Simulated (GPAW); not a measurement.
# Charge redistribution in VIr₃

VIr₃, cubic, space group Pm3̄m (No. 221), a = 3.832 Å. The map shows the electron density less that of free, spherical, neutral atoms set at the same places, in a plane through an Ir atom and its nearest neighbour. It comes from a PBE density from GPAW (a 450 eV cutoff and 6 × 6 × 6 k-points). The geometry is the one relaxed with PBE. The run is spin-polarised and started ferromagnetic. Green marks more electrons than in the free atoms, pink fewer; grey discs hide the 0.65 Å about each nucleus in or near the plane.

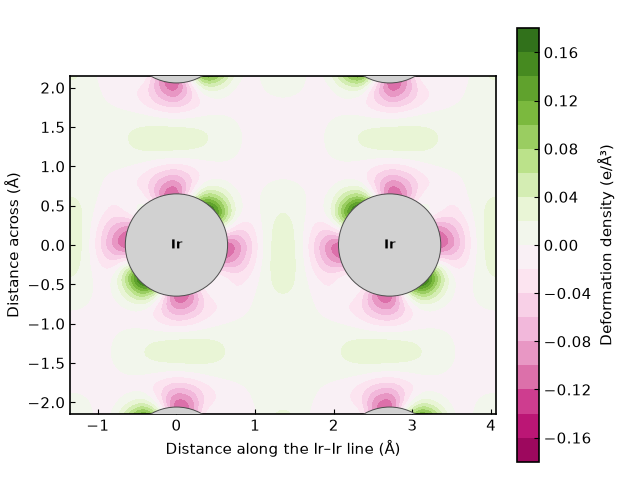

The two atoms are 2.71 Å apart, and the deformation density between them is highest about halfway, at 0.040 e/Å³. There is no strong ridge between the nuclei, as is usual for metals, whose bonding electrons are spread over the whole crystal. In the whole cell, more than half an ångström from the nuclei, the deformation density runs from −0.177 to 0.257 e/Å³. Whether VIr₃ takes this structure at room conditions isn't tested here.

Unless a measurement is named, the values are calculated.

Cost of the run (GPAW, SCF and density, PBE, spin-polarised, VIr3, 4 atoms, k-mesh 6×6×6, cutoff 450 eV): 34 s of wall time on 4 MPI ranks of Arm Neoverse N1, shared host.
